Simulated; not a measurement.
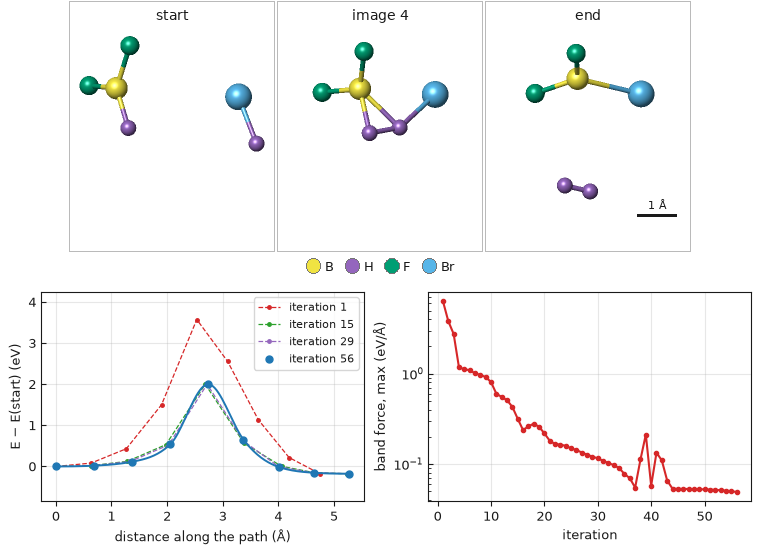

A search for the minimum-energy path of BH₂BrF₂, made up at the start of BHF2 and HBr by the nudged elastic band. Images are numbered from 0 (start) to 8 (end). The plot follows the band through its iterations. Style: ball-and-stick. Shown at a tilt.

Level of theory: RHF/def2-SVP. Run with 7 movable images; climbing image; force threshold 0.05 eV/Å; iteration limit 60; optimiser FIRE; starting path through a guess of the saddle point.

Q: Did the band converge, and can the barrier be trusted?

A: The run is converged, with reservations. The band converged in 56 iterations. The largest component of the band force went from 6.3 to 0.049 eV/Å. The climbing image converged on the top of the path. Its curvatures weren't checked. The first iteration put the highest image at 3.57 eV. The energy climbs by 2.00 eV to image 4 and then falls by 2.18 eV, so the end point sits at −0.18 eV.

Limits of the set-up: the start holds two separate molecules, 3.8 Å apart at their closest, whose relative position is a soft coordinate and is computed without a dispersion correction; Hartree-Fock leaves out electron correlation.

The run took 9.9 min on 1 thread of Arm Neoverse V1, with other jobs on the host, peak memory 0.16 GiB.
